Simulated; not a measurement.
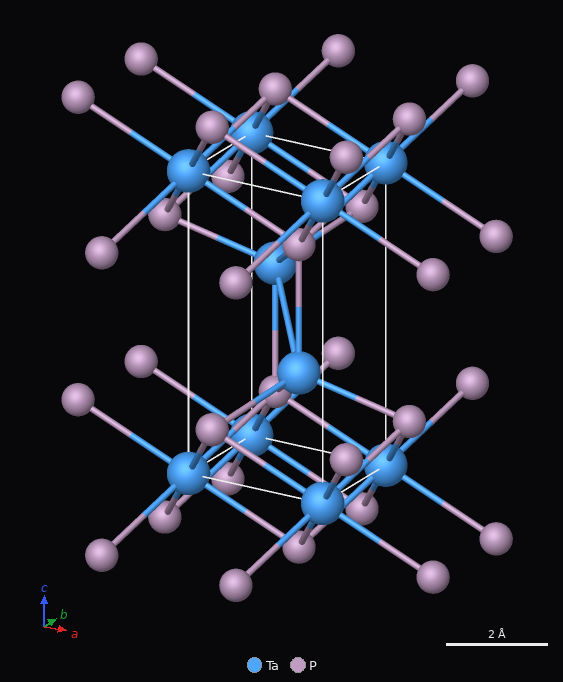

A ball-and-stick rendering, viewed slightly off an axis. The parallelepiped is the conventional unit cell. Some neighbours outside the box are added.

Give a description of the structure.

- Chemical formula Ta$_{3}$P$_{2}$.
- The structure has P-3m1 (No. 164) symmetry and a primitive hexagonal lattice.
- Atoms per cell: 5 (3 Ta, 2 P).
- With all contacts inside bonding distance counted, the coordination numbers are Ta 6 to 7 (mean 6.7) and P 7. Some metal-metal contacts may not be counted.

The initial geometry was a textbook structure type filled with these elements (whether it is the usual form wasn't checked). The structure drawn was relaxed with the program, DFT PBE, scalar-relativistic, plane waves, PAW.

The PBE cell relaxation behind this (5 atoms in its input) took 63 s (wall time) on one thread of Arm Neoverse V1, with a peak memory of 0.43 GiB. The host was shared, and the program was a development build.
